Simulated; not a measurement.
Molecular dynamics, with input and output: C2H7NOSi (part 3 of 4)

The same run, continued: C2H7NOSi; RKS revPBE-D4/STO-3G. It belongs to a series of runs on one base structure; here: dynamics from the start.

Geometry of the input (Å):
```
C  -1.4789  0.7072  0.4039
C  -0.6245  -0.2802  0.7991
O  -0.9931  -1.1591  1.8702
N  0.6478  -0.6230  0.1797
Si 1.1625  0.2560  -1.2915
H  -2.4867  0.7765  0.8322
H  -1.1799  1.4677  -0.3276
H  -0.3165  -1.9354  1.7215
H  1.4047  -0.6679  0.9195
H  1.3195  1.6967  -1.0879
H  0.1682  0.0174  -2.3270
H  2.4537  -0.3112  -1.6582
```

## What the program printed, continued
```
md step   206: t =    51.50 fs  T =   152.1 K  F+E_penalty+E_count = -13434.19389073 eV  E_kin = 0.196650 eV  conserved = -13433.99724063 eV  (14 SCF iters)
md step   207: t =    51.75 fs  T =   150.5 K  F+E_penalty+E_count = -13434.19181081 eV  E_kin = 0.194572 eV  conserved = -13433.99723834 eV  (14 SCF iters)
md step   208: t =    52.00 fs  T =   148.4 K  F+E_penalty+E_count = -13434.18904223 eV  E_kin = 0.191812 eV  conserved = -13433.99722990 eV  (14 SCF iters)
md step   209: t =    52.25 fs  T =   145.8 K  F+E_penalty+E_count = -13434.18572872 eV  E_kin = 0.188514 eV  conserved = -13433.99721507 eV  (14 SCF iters)
md step   210: t =    52.50 fs  T =   143.1 K  F+E_penalty+E_count = -13434.18211402 eV  E_kin = 0.184919 eV  conserved = -13433.99719479 eV  (14 SCF iters)
md step   211: t =    52.75 fs  T =   140.3 K  F+E_penalty+E_count = -13434.17852614 eV  E_kin = 0.181356 eV  conserved = -13433.99717058 eV  (15 SCF iters)
md step   212: t =    53.00 fs  T =   137.9 K  F+E_penalty+E_count = -13434.17535299 eV  E_kin = 0.178209 eV  conserved = -13433.99714447 eV  (15 SCF iters)
md step   213: t =    53.25 fs  T =   136.1 K  F+E_penalty+E_count = -13434.17301052 eV  E_kin = 0.175892 eV  conserved = -13433.99711878 eV  (15 SCF iters)
md step   214: t =    53.50 fs  T =   135.2 K  F+E_penalty+E_count = -13434.17190637 eV  E_kin = 0.174810 eV  conserved = -13433.99709589 eV  (15 SCF iters)
md step   215: t =    53.75 fs  T =   135.6 K  F+E_penalty+E_count = -13434.17240178 eV  E_kin = 0.175324 eV  conserved = -13433.99707738 eV  (15 SCF iters)
md step   216: t =    54.00 fs  T =   137.5 K  F+E_penalty+E_count = -13434.17477968 eV  E_kin = 0.177713 eV  conserved = -13433.99706633 eV  (15 SCF iters)
md step   217: t =    54.25 fs  T =   140.9 K  F+E_penalty+E_count = -13434.17921285 eV  E_kin = 0.182150 eV  conserved = -13433.99706325 eV  (14 SCF iters)
md step   218: t =    54.50 fs  T =   146.0 K  F+E_penalty+E_count = -13434.18574815 eV  E_kin = 0.188680 eV  conserved = -13433.99706858 eV  (15 SCF iters)
md step   219: t =    54.75 fs  T =   152.6 K  F+E_penalty+E_count = -13434.19429881 eV  E_kin = 0.197217 eV  conserved = -13433.99708183 eV  (15 SCF iters)
md step   220: t =    55.00 fs  T =   160.6 K  F+E_penalty+E_count = -13434.20465004 eV  E_kin = 0.207548 eV  conserved = -13433.99710228 eV  (14 SCF iters)
md step   221: t =    55.25 fs  T =   169.7 K  F+E_penalty+E_count = -13434.21647399 eV  E_kin = 0.219346 eV  conserved = -13433.99712818 eV  (14 SCF iters)
md step   222: t =    55.50 fs  T =   179.6 K  F+E_penalty+E_count = -13434.22935518 eV  E_kin = 0.232197 eV  conserved = -13433.99715773 eV  (14 SCF iters)
md step   223: t =    55.75 fs  T =   190.0 K  F+E_penalty+E_count = -13434.24282014 eV  E_kin = 0.245631 eV  conserved = -13433.99718867 eV  (14 SCF iters)
md step   224: t =    56.00 fs  T =   200.5 K  F+E_penalty+E_count = -13434.25637057 eV  E_kin = 0.259152 eV  conserved = -13433.99721891 eV  (13 SCF iters)
md step   225: t =    56.25 fs  T =   210.6 K  F+E_penalty+E_count = -13434.26951533 eV  E_kin = 0.272269 eV  conserved = -13433.99724676 eV  (13 SCF iters)
md step   226: t =    56.50 fs  T =   220.1 K  F+E_penalty+E_count = -13434.28179865 eV  E_kin = 0.284528 eV  conserved = -13433.99727077 eV  (13 SCF iters)
md step   227: t =    56.75 fs  T =   228.6 K  F+E_penalty+E_count = -13434.29282357 eV  E_kin = 0.295534 eV  conserved = -13433.99728991 eV  (13 SCF iters)
md step   228: t =    57.00 fs  T =   235.9 K  F+E_penalty+E_count = -13434.30226870 eV  E_kin = 0.304966 eV  conserved = -13433.99730320 eV  (13 SCF iters)
md step   229: t =    57.25 fs  T =   241.8 K  F+E_penalty+E_count = -13434.30990039 eV  E_kin = 0.312589 eV  conserved = -13433.99731108 eV  (13 SCF iters)
md step   230: t =    57.50 fs  T =   246.2 K  F+E_penalty+E_count = -13434.31557540 eV  E_kin = 0.318262 eV  conserved = -13433.99731328 eV  (13 SCF iters)
md step   231: t =    57.75 fs  T =   249.1 K  F+E_penalty+E_count = -13434.31924237 eV  E_kin = 0.321932 eV  conserved = -13433.99731046 eV  (13 SCF iters)
md step   232: t =    58.00 fs  T =   250.4 K  F+E_penalty+E_count = -13434.32093527 eV  E_kin = 0.323633 eV  conserved = -13433.99730209 eV  (13 SCF iters)
md step   233: t =    58.25 fs  T =   250.3 K  F+E_penalty+E_count = -13434.32076916 eV  E_kin = 0.323480 eV  conserved = -13433.99728966 eV  (14 SCF iters)
md step   234: t =    58.50 fs  T =   248.8 K  F+E_penalty+E_count = -13434.31892752 eV  E_kin = 0.321654 eV  conserved = -13433.99727364 eV  (14 SCF iters)
md step   235: t =    58.75 fs  T =   246.3 K  F+E_penalty+E_count = -13434.31565263 eV  E_kin = 0.318398 eV  conserved = -13433.99725507 eV  (14 SCF iters)
md step   236: t =    59.00 fs  T =   242.9 K  F+E_penalty+E_count = -13434.31123265 eV  E_kin = 0.313998 eV  conserved = -13433.99723463 eV  (14 SCF iters)
md step   237: t =    59.25 fs  T =   238.9 K  F+E_penalty+E_count = -13434.30598936 eV  E_kin = 0.308776 eV  conserved = -13433.99721299 eV  (14 SCF iters)
md step   238: t =    59.50 fs  T =   234.5 K  F+E_penalty+E_count = -13434.30026501 eV  E_kin = 0.303074 eV  conserved = -13433.99719064 eV  (14 SCF iters)
md step   239: t =    59.75 fs  T =   230.0 K  F+E_penalty+E_count = -13434.29441017 eV  E_kin = 0.297241 eV  conserved = -13433.99716888 eV  (14 SCF iters)
md step   240: t =    60.00 fs  T =   225.6 K  F+E_penalty+E_count = -13434.28876909 eV  E_kin = 0.291621 eV  conserved = -13433.99714840 eV  (14 SCF iters)
md step   241: t =    60.25 fs  T =   221.7 K  F+E_penalty+E_count = -13434.28366725 eV  E_kin = 0.286537 eV  conserved = -13433.99712987 eV  (14 SCF iters)
md step   242: t =    60.50 fs  T =   218.4 K  F+E_penalty+E_count = -13434.27939872 eV  E_kin = 0.282285 eV  conserved = -13433.99711408 eV  (14 SCF iters)
md step   243: t =    60.75 fs  T =   215.9 K  F+E_penalty+E_count = -13434.27621376 eV  E_kin = 0.279112 eV  conserved = -13433.99710157 eV  (14 SCF iters)
md step   244: t =    61.00 fs  T =   214.5 K  F+E_penalty+E_count = -13434.27430847 eV  E_kin = 0.277215 eV  conserved = -13433.99709326 eV  (14 SCF iters)
md step   245: t =    61.25 fs  T =   214.1 K  F+E_penalty+E_count = -13434.27381449 eV  E_kin = 0.276725 eV  conserved = -13433.99708944 eV  (14 SCF iters)
md step   246: t =    61.50 fs  T =   214.8 K  F+E_penalty+E_count = -13434.27479234 eV  E_kin = 0.277702 eV  conserved = -13433.99709033 eV  (14 SCF iters)
md step   247: t =    61.75 fs  T =   216.7 K  F+E_penalty+E_count = -13434.27722719 eV  E_kin = 0.280131 eV  conserved = -13433.99709644 eV  (14 SCF iters)
md step   248: t =    62.00 fs  T =   219.6 K  F+E_penalty+E_count = -13434.28102599 eV  E_kin = 0.283919 eV  conserved = -13433.99710694 eV  (14 SCF iters)
md step   249: t =    62.25 fs  T =   223.5 K  F+E_penalty+E_count = -13434.28602163 eV  E_kin = 0.288900 eV  conserved = -13433.99712186 eV  (14 SCF iters)
md step   250: t =    62.50 fs  T =   228.1 K  F+E_penalty+E_count = -13434.29197768 eV  E_kin = 0.294837 eV  conserved = -13433.99714081 eV  (14 SCF iters)
md step   251: t =    62.75 fs  T =   233.2 K  F+E_penalty+E_count = -13434.29859758 eV  E_kin = 0.301435 eV  conserved = -13433.99716255 eV  (14 SCF iters)
md step   252: t =    63.00 fs  T =   238.6 K  F+E_penalty+E_count = -13434.30553912 eV  E_kin = 0.308353 eV  conserved = -13433.99718626 eV  (14 SCF iters)
md step   253: t =    63.25 fs  T =   243.9 K  F+E_penalty+E_count = -13434.31243013 eV  E_kin = 0.315219 eV  conserved = -13433.99721076 eV  (14 SCF iters)
md step   254: t =    63.50 fs  T =   248.8 K  F+E_penalty+E_count = -13434.31888775 eV  E_kin = 0.321653 eV  conserved = -13433.99723473 eV  (14 SCF iters)
md step   255: t =    63.75 fs  T =   253.2 K  F+E_penalty+E_count = -13434.32453934 eV  E_kin = 0.327283 eV  conserved = -13433.99725680 eV  (14 SCF iters)
md step   256: t =    64.00 fs  T =   256.7 K  F+E_penalty+E_count = -13434.32904395 eV  E_kin = 0.331768 eV  conserved = -13433.99727557 eV  (14 SCF iters)
md step   257: t =    64.25 fs  T =   259.0 K  F+E_penalty+E_count = -13434.33211378 eV  E_kin = 0.334824 eV  conserved = -13433.99728994 eV  (14 SCF iters)
md step   258: t =    64.50 fs  T =   260.1 K  F+E_penalty+E_count = -13434.33353315 eV  E_kin = 0.336234 eV  conserved = -13433.99729877 eV  (14 SCF iters)
md step   259: t =    64.75 fs  T =   259.8 K  F+E_penalty+E_count = -13434.33317494 eV  E_kin = 0.335874 eV  conserved = -13433.99730132 eV  (14 SCF iters)
md step   260: t =    65.00 fs  T =   258.2 K  F+E_penalty+E_count = -13434.33101188 eV  E_kin = 0.333715 eV  conserved = -13433.99729709 eV  (14 SCF iters)
md step   261: t =    65.25 fs  T =   255.2 K  F+E_penalty+E_count = -13434.32712283 eV  E_kin = 0.329836 eV  conserved =
md step   393: t =    98.25 fs  T =   161.9 K  F+E_penalty+E_count = -13434.20650369 eV  E_kin = 0.209296 eV  conserved = -13433.99720757 eV  (15 SCF iters)
md step   394: t =    98.50 fs  T =   155.7 K  F+E_penalty+E_count = -13434.19844733 eV  E_kin = 0.201264 eV  conserved = -13433.99718358 eV  (15 SCF iters)
md step   395: t =    98.75 fs  T =   149.4 K  F+E_penalty+E_count = -13434.19032397 eV  E_kin = 0.193163 eV  conserved = -13433.99716052 eV  (15 SCF iters)
md step   396: t =    99.00 fs  T =   143.4 K  F+E_penalty+E_count = -13434.18249614 eV  E_kin = 0.185357 eV  conserved = -13433.99713936 eV  (15 SCF iters)
md step   397: t =    99.25 fs  T =   137.8 K  F+E_penalty+E_count = -13434.17529875 eV  E_kin = 0.178177 eV  conserved = -13433.99712127 eV  (15 SCF iters)
md step   398: t =    99.50 fs  T =   133.0 K  F+E_penalty+E_count = -13434.16902463 eV  E_kin = 0.171919 eV  conserved = -13433.99710604 eV  (15 SCF iters)
md step   399: t =    99.75 fs  T =   129.1 K  F+E_penalty+E_count = -13434.16391710 eV  E_kin = 0.166823 eV  conserved = -13433.99709448 eV  (15 SCF iters)
these checks for a lower state are left out or cut short: stability, starts, cluster_reference, orbital_swaps, neighbouring_geometries, increment
526 factors; integrals over basis functions are off by at most 1.5e-5 eV
mean field -13433.35786872 eV, -493.6667962185 hartree, gradient 2.8e-6 eV, S^2 0.000000; 0 other end points of the search recorded, 0 dependent functions left out
the calculation of the forces begins
reference -13433.35789862 eV, -493.6667973172 hartree; 24, 24 occupied and 12, 12 virtual orbitals, 526 factors
md step   400: t =   100.00 fs  T =   126.2 K  F+E_penalty+E_count = -13434.16016159 eV  E_kin = 0.163075 eV  conserved = -13433.99708682 eV  (13 SCF iters)
```

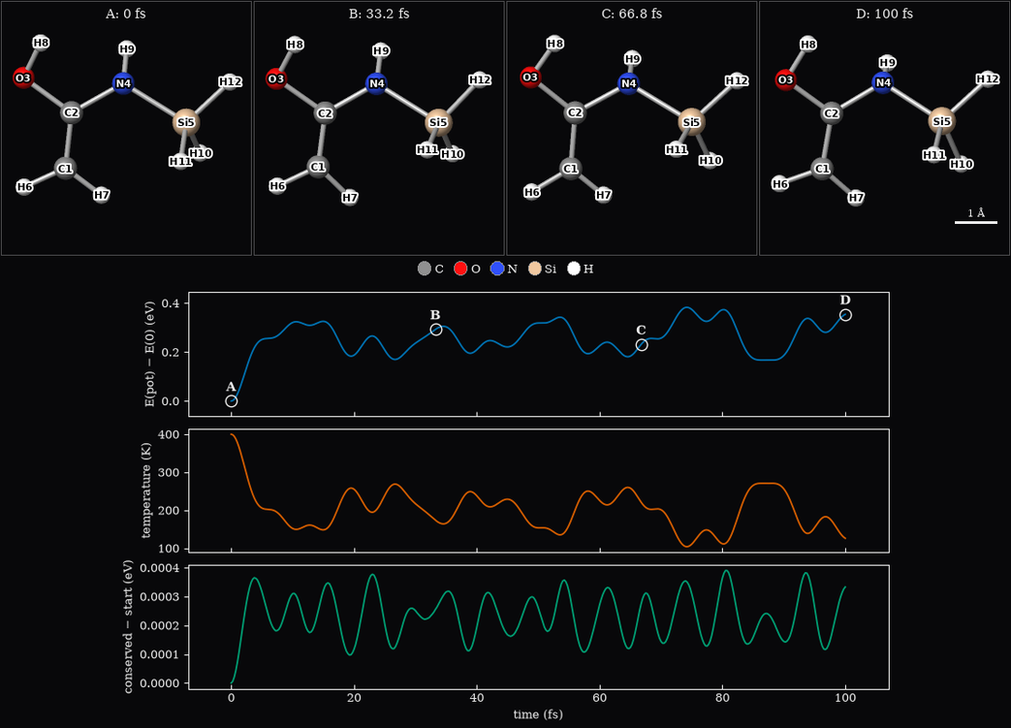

Figure 1. Frames of the molecular dynamics (ball-and-stick, seen on its broad side) above the curves, on which the letters mark them. The trajectory kept here has 401 frames over 100 fs. The temperature starts at 400 K, ranges from 104 to 400 K and averages 189 K over the second half. The potential energy ends 0.354 eV above its first value. The conserved quantity stays within 0.00039 eV. After an unweighted best fit of the last frame on the first, the root-mean-square displacement is 0.27 Å, and H9 has moved furthest (0.46 Å).

```
Total energy: -13434.16019148 eV, -493.6962810362 hartree
Atom 0 at    -1.459584     0.794934     0.510836 Å, force     1.652668     0.800904    -0.766957 eV/Å
Atom 1 at    -0.586138    -0.240933     0.790961 Å, force    -1.913687     1.818158     0.075082 eV/Å
Atom 2 at    -1.043190    -1.273608     1.633370 Å, force     0.280344    -1.000538     0.468224 eV/Å
Atom 3 at     0.760392    -0.451557     0.339470 Å, force     0.049083    -0.445318    -0.672115 eV/Å
Atom 4 at     1.109206     0.139480    -1.290629 Å, force     1.297264     0.996472    -1.021087 eV/Å
Atom 5 at    -2.440457     0.784275     0.982644 Å, force    -0.506757     0.016499    -0.038104 eV/Å
Atom 6 at    -1.145465     1.739609    -0.065219 Å, force    -0.430540    -1.574398     0.867063 eV/Å
Atom 7 at    -0.215253    -1.909472     1.530073 Å, force    -0.329188    -0.003011     0.173580 eV/Å
Atom 8 at     1.418478    -0.095736     1.070820 Å, force     0.530719     0.132722     0.249676 eV/Å
Atom 9 at     1.138758     1.599797    -1.456173 Å, force     0.039318    -0.033950     0.401809 eV/Å
Atom 10 at     0.093185    -0.212769    -2.292067 Å, force     0.292759    -0.646607     0.416237 eV/Å
Atom 11 at     2.527833    -0.276866    -1.529275 Å, force    -0.961983    -0.060933    -0.153407 eV/Å
Dipole moment:     0.402470    -0.051870    -0.035004 e Å
Checks for a lower state left out: stability, starts, cluster_reference, orbital_swaps, neighbouring_geometries, increment
```

## Trajectory as extended XYZ (Å, eV, eV/Å), 17 of the 401 frames kept, from step=0 to step=400
```
12
Properties=species:S:1:pos:R:3:forces:R:3 step=0 time_fs=0.0 energy=-13434.51446 temperature=400.0
C    -1.4789    0.7072    0.4039   -0.0010   0.0027   0.0043
C    -0.6245   -0.2802    0.7991    0.0026   0.0049   0.0065
O    -0.9931   -1.1591    1.8702   -0.0021   0.0012  -0.0015
N     0.6478   -0.6230    0.1797   -0.0081  -0.0017  -0.0047
Si    1.1625    0.2560   -1.2915    0.0044  -0.0037   0.0050
H    -2.4867    0.7765    0.8322    0.0017  -0.0027  -0.0040
H    -1.1799    1.4677   -0.3276   -0.0004  -0.0017  -0.0011
H    -0.3165   -1.9354    1.7215    0.0015  -0.0009  -0.0027
H     1.4047   -0.6679    0.9195    0.0040  -0.0005   0.0033
H     1.3195    1.6967   -1.0879   -0.0029   0.0033  -0.0003
H     0.1682    0.0174   -2.3270   -0.0023   0.0001  -0.0021
H     2.4537   -0.3112   -1.6582    0.0026  -0.0010  -0.0028
12
Properties=species:S:1:pos:R:3:forces:R:3 step=25 time_fs=6.2 energy=-13434.25809 temperature=201.8
C    -1.4893    0.7216    0.4345    0.0764  -0.3077  -0.1678
C    -0.5934   -0.2688    0.8289   -2.2830   1.6219  -0.4980
O    -1.0054   -1.1688    1.8442    0.0890  -0.4985   0.4722
N     0.6489   -0.6171    0.2124    1.3692   0.1170  -0.8815
Si    1.1720    0.2300   -1.2949   -0.7493   1.9268  -0.2151
H    -2.5717    0.7809    0.7302    1.0484  -0.4501   0.2173
H    -1.2270    1.4781   -0.3239    0.3205  -0.1612   0.1494
H    -0.3268   -1.9375    1.6723   -0.0318  -0.1566   0.1745
H     1.4402   -0.6693    0.9179   -0.1438  -0.0145   0.1133
H     1.2737    1.7376   -1.2140    0.0642  -1.0501   0.4150
H     0.1244    0.1042   -2.3088    0.1925  -0.5471   0.1059
H     2.4836   -0.2055   -1.7355    0.0477  -0.4800   0.1148
12
Properties=species:S:1:pos:R:3:forces:R:3 step=50 time_fs=12.5 energy=-13434.20467 temperature=160.5
C    -1.4908    0.7298    0.4575    0.3281   0.8846  -1.2096
C    -0.6166   -0.2217    0.8457    1.0553  -1.6920  -0.0583
O    -1.0162   -1.1878    1.8279   -0.1056   0.0601   0.2994
N     0.6775   -0.6068    0.2247   -0.4028   0.6008  -0.3699
Si    1.1736    0.2247   -1.3011   -0.0874  -0.1715  -0.3268
H    -2.5466    0.7127    0.6765   -0.6922  -0.1851   0.6868
H    -1.2179    1.4722   -0.3012    0.2688   0.1251   0.0517
H    -0.3409   -1.9601    1.6476    0.0303   0.1590  -0.0873
H     1.4557   -0.6707    0.9399   -0.0840   0.1429   0.1734
H     1.2420    1.6425   -1.2660    0.2500   1.1660   0.6227
H     0.1085    0.0945   -2.2779   -0.0154  -0.7109  -0.1234
H     2.5090   -0.1797   -1.7883   -0.5451  -0.3790   0.3414
12
Properties=species:S:1:pos:R:3:forces:R:3 step=75 time_fs=18.8 energy=-13434.32063 temperature=250.1
C    -1.4888    0.7539    0.4523   -0.6127  -0.6516   0.1087
C    -0.6176   -0.2152    0.8572    1.0933  -1.1411  -0.7385
O    -1.0291   -1.2058    1.8186    0.0011   0.3634  -0.0162
N     0.6995   -0.5823    0.2286   -0.8481   0.3747   0.6348
Si    1.1720    0.2222   -1.3108   -0.7410   0.8461   0.2408
H    -2.5735    0.6245    0.7257    0.9784   0.5755  -0.1768
H    -1.1610    1.5000   -0.2805   -0.2635   0.2217   0.0493
H    -0.3479   -1.9633    1.6119    0.0772   0.0185  -0.0322
H     1.4515   -0.6471    0.9822   -0.1330   0.1913  -0.2900
H     1.2500    1.6892   -1.2133    0.0748  -0.1856   0.1302
H     0.0973   -0.0370   -2.2627    0.1362  -0.2118   0.0063
H     2.4595   -0.2282   -1.7868    0.2374  -0.4011   0.0836
12
Properties=species:S:1:pos:R:3:forces:R:3 step=100 time_fs=25.0 energy=-13434.30602 temperature=238.9
C    -1.4888    0.7604    0.4454    2.4732  -1.4332   0.0335
C    -0.5914   -0.2395    0.8468   -1.3798   1.2429  -0.9759
O    -1.0407   -1.2167    1.8085    0.5976   0.0809  -0.4044
N     0.7001   -0.5478    0.2443   -0.2815   0.0461  -0.0258
Si    1.1618    0.2283   -1.3176   -0.4070   0.3856   0.5636
H    -2.5091    0.6226    0.7724   -0.7956   0.5046   0.1043
H    -1.1503    1.5618   -0.2497   -0.5285  -0.3565   0.4670
H    -0.3467   -1.9622    1.5757   -0.1555  -0.1168   0.2901
H     1.4385   -0.5917    0.9916    0.3567   0.0362   0.0628
H     1.2733    1.7224   -1.1368   -0.0694  -0.9353  -0.4106
H     0.1097   -0.2059   -2.2472    0.1925   0.4334   0.0918
H     2.4330   -0.3421   -1.7616   -0.0028   0.1120   0.2037
```

The revPBE-D4/STO-3G dynamics run behind this (12 atoms in its input) took 11 min of wall time on one thread of Arm Neoverse V1, with a peak memory of 0.083 GiB. Command: `dft run input.yaml --threads 1 --pin off --max-ram 2048MiB --backend cpu --events-out ev --progress --plain --runs-dir out`. The host was shared, so the time is rough. The program was a development build.
